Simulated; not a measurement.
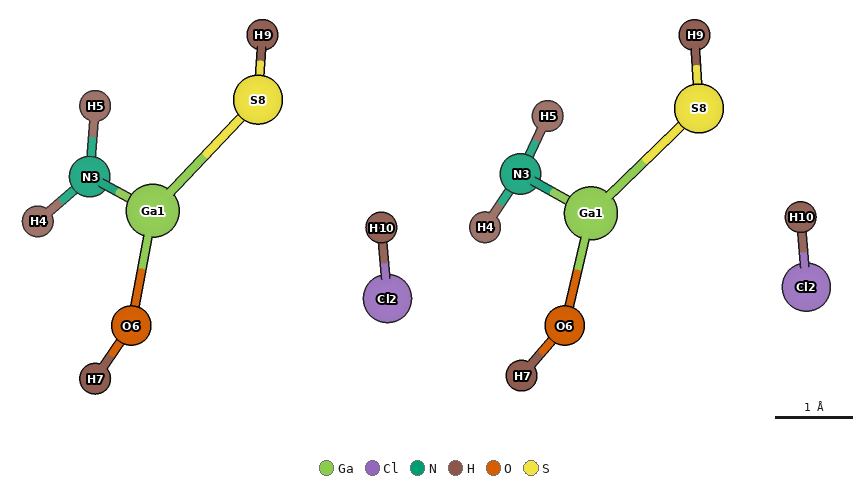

Two geometries of GaNH5SOCl, drawn at one scale. One is the start of a relaxation, the other its converged end. Style: ball-and-stick. Shown at a tilt.

Method: RKS PBE0/def2-SVP. Set-up: no spin polarisation; force threshold 0.03 eV/Å; at most 50 steps.

Which of the two is the end point?

Answer. The right one is the relaxed one. The run was meant to prepare an end point of a later path (reaction) calculation, from a guessed geometry; whether the relaxed structure still is that end point isn't judged here. Over 10 accepted moves (14 points after the start) the energy falls by 1.49 kcal/mol. Largest force component: 1 eV/Å at the start, 0.0047 eV/Å at the end. The line search rejected the trial steps at points 2, 9, 10, 12 of the run, counted from 0. The atom that moves furthest after the best rigid fit is H5 (0.29 Å). By element the largest moves are H 0.29 Å, Cl 0.26 Å, S 0.15 Å, N 0.09 Å, Ga 0.06 Å, O 0.04 Å. Among the contacts that change: Ga1–Cl2 3.438 → 3.192 Å, Ga1–S8 2.256 → 2.230 Å, Cl2–H10 1.337 → 1.312 Å, Ga1–N3 1.804 → 1.814 Å. Bond angles that change, for instance: Ga1–N3–H4 124.4° → 120.0°, Ga1–N3–H5 123.0° → 119.8°.

Limits of the set-up: the start holds two separate molecules, 2.6 Å apart at their closest, whose relative position is a soft coordinate and is computed without a dispersion correction.

Cost: the PBE0/def2-SVP relaxation behind this (10 atoms in its input) took 27 s of wall time on 4 threads of Intel Xeon Platinum 8488C (Sapphire Rapids), with a peak memory of 0.35 GiB. Command: `dft run input.yaml --threads 4 --pin off --max-ram 5120MiB --backend cpu --events-out ev --progress --plain --runs-dir out`. The host was shared, and the program was a development build.
